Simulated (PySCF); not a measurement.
# Si$_{2}$H$_{5}$F: one change and its effect

System: Si$_{2}$H$_{5}$F.
Method of the first run: GIAO B97-2/pcSseg-2 NMR shielding, non-relativistic, gas phase (PySCF 2.14.0).

The geometry comes from this level: PBE0-D3(BJ)/def2-SVP. Text and figures count atoms from 1; the logs count them from 0 in places.

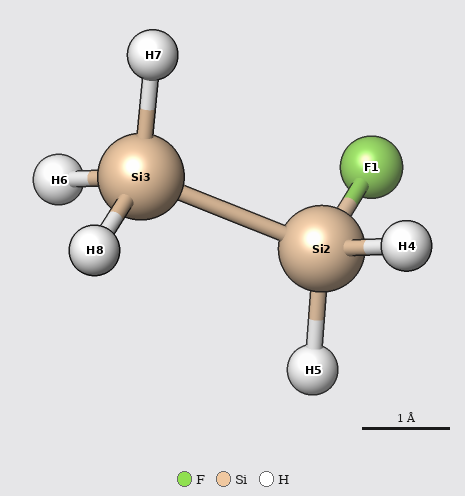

**Figure 1.** The input geometry (ball-and-stick view, seen at a tilt; atoms are numbered from 1 in the order of the input). Bond lengths as drawn: F–Si 1.63 Å, H–Si 1.49 to 1.50 Å and Si–Si 2.34 Å.

## The input, the first run
```
{"job": {"kind": "nmr", "xc": "B97-2", "basis": "pcSseg-2", "pop": false}, "charge": 0, "multiplicity": 1}
F      1.874756     0.208858     1.318996
Si     1.213427    -0.008187    -0.157961
Si    -1.116243     0.107697     0.053612
H      1.650590    -1.339707    -0.672810
H      1.734255     1.059979    -1.061725
H     -1.520695     1.445002     0.582794
H     -1.603024    -0.957621     0.981146
H     -1.735864    -0.094098    -1.293391
```

The first line tells a small driver script what to run in PySCF; the rest is the geometry in Å.

Hardware: 1 CPU thread, shared host.

## Output (the first run)
```
coarse grid: 7440 points
cycle   1  E = -681.8972642798  dE = -1.535e-01  |g| = 5.788e-01  |ddm| = 1.999e+00
cycle   2  E = -681.7887246150  dE =  1.085e-01  |g| = 1.026e+00  |ddm| = 7.490e-01
cycle   3  E = -681.9502363027  dE = -1.615e-01  |g| = 3.048e-02  |ddm| = 5.138e-01
cycle   4  E = -681.9503835655  dE = -1.473e-04  |g| = 1.363e-02  |ddm| = 3.483e-02
cycle   5  E = -681.9504201531  dE = -3.659e-05  |g| = 1.988e-03  |ddm| = 1.239e-02
cycle   6  E = -681.9504211352  dE = -9.820e-07  |g| = 2.864e-04  |ddm| = 2.095e-03
final grid: 62320 points
cycle   7  E = -681.9521556372  dE = -3.422e-05  |g| = 9.305e-03  |ddm| = 1.926e-02
cycle   8  E = -681.9521414174  dE =  1.422e-05  |g| = 1.313e-02  |ddm| = 8.318e-03
cycle   9  E = -681.9521657742  dE = -2.436e-05  |g| = 1.127e-03  |ddm| = 5.601e-03
cycle  10  E = -681.9521659162  dE = -1.420e-07  |g| = 5.128e-05  |ddm| = 4.298e-04
cycle  11  E = -681.9521659165  dE = -3.319e-10  |g| = 1.594e-05  |ddm| = 4.554e-05
converged SCF energy = -681.9521659165

GIAO shielding tensors (ppm)
atom      isotropic    diamagn.    paramagn.     s11        s22        s33       span
  0 F      414.582     467.191     -52.609    376.101    416.577    451.068     74.967
  1 Si     347.196     876.516    -529.320    262.979    326.620    451.989    189.009
  2 Si     456.089     880.001    -423.912    454.456    456.114    457.697      3.241
  3 H       25.756      28.493      -2.737     22.781     24.895     29.592      6.810
  4 H       25.756      28.418      -2.661     22.783     24.894     29.592      6.809
  5 H       27.737      28.912      -1.175     25.077     25.723     32.411      7.334
  6 H       27.736      28.974      -1.238     25.077     25.722     32.408      7.331
  7 H       28.022      28.957      -0.934     25.581     25.622     32.864      7.283
```

For the second run the input was changed thus:
```diff
-"xc": "B97-2"
+"xc": "WP04"
```

Predict how the results change.

The total energies belong to different methods, so their difference says nothing on which is more stable or more accurate. The HOMO goes from −8.24 to −9.62 eV. The LUMO goes from −0.70 to −2.30 eV. The dipole moment goes from 1.48 to 1.60 D. Of all shieldings, the largest change is that of Si3, by −33.2 ppm. The functional changes from B97-2 to WP04. Exact exchange removes part of the self-interaction error of semilocal functionals, which pushes filled and empty levels apart. The SCF takes 12 iterations against 11.

## Output (the second run)
```
coarse grid: 7440 points
cycle   1  E = -690.2157918416  dE = -1.403e-01  |g| = 8.702e-01  |ddm| = 2.004e+00
cycle   2  E = -689.8778331171  dE =  3.380e-01  |g| = 1.694e+00  |ddm| = 1.149e+00
cycle   3  E = -690.3228892360  dE = -4.451e-01  |g| = 8.856e-02  |ddm| = 8.944e-01
cycle   4  E = -690.3242817187  dE = -1.392e-03  |g| = 2.267e-02  |ddm| = 6.973e-02
cycle   5  E = -690.3243570370  dE = -7.532e-05  |g| = 5.466e-03  |ddm| = 1.985e-02
cycle   6  E = -690.3243625125  dE = -5.476e-06  |g| = 1.307e-03  |ddm| = 5.036e-03
final grid: 62320 points
cycle   7  E = -690.3281463559  dE = -2.986e-05  |g| = 2.712e-03  |ddm| = 1.706e-02
cycle   8  E = -690.3281460040  dE =  3.520e-07  |g| = 2.933e-03  |ddm| = 3.534e-03
cycle   9  E = -690.3281472718  dE = -1.268e-06  |g| = 8.117e-04  |ddm| = 1.758e-03
cycle  10  E = -690.3281473582  dE = -8.639e-08  |g| = 1.453e-04  |ddm| = 3.850e-04
cycle  11  E = -690.3281473621  dE = -3.890e-09  |g| = 1.972e-05  |ddm| = 1.296e-04
cycle  12  E = -690.3281473622  dE = -9.186e-11  |g| = 2.507e-06  |ddm| = 1.880e-05
converged SCF energy = -690.3281473622

GIAO shielding tensors (ppm)
atom      isotropic    diamagn.    paramagn.     s11        s22        s33       span
  0 F      409.245     470.657     -61.411    382.635    408.970    436.131     53.495
  1 Si     333.029     878.567    -545.538    256.649    322.805    419.632    162.984
  2 Si     422.869     881.730    -458.860    420.930    421.909    425.769      4.839
  3 H       26.705      29.263      -2.558     23.864     25.751     30.499      6.635
  4 H       26.705      29.166      -2.461     23.865     25.751     30.499      6.634
  5 H       28.388      29.646      -1.259     25.908     26.526     32.730      6.822
  6 H       28.387      29.732      -1.345     25.908     26.526     32.727      6.819
  7 H       28.638      29.707      -1.068     26.383     26.394     33.138      6.755
```

## The two runs side by side

| quantity | the first run | the second run |
| --- | --- | --- |
| outcome | converged | converged |
| total energy (hartree) | −681.952166 | −690.328147 |
| HOMO (eV) | −8.24 | −9.62 |
| LUMO (eV) | −0.70 | −2.30 |
| dipole moment (D) | 1.48 | 1.60 |
| shielding of F1 (ppm) | 414.6 | 409.2 |
| shielding of Si2 (ppm) | 347.2 | 333.0 |
| shielding of Si3 (ppm) | 456.1 | 422.9 |
| shielding of H4 (ppm) | 25.8 | 26.7 |
| shielding of H5 (ppm) | 25.8 | 26.7 |
| shielding of H6 (ppm) | 27.7 | 28.4 |
| shielding of H7 (ppm) | 27.7 | 28.4 |
| SCF iterations | 11 | 12 |
| basis functions | 192 | 192 |
| wall time (shared host) | 13 s | 12 s |
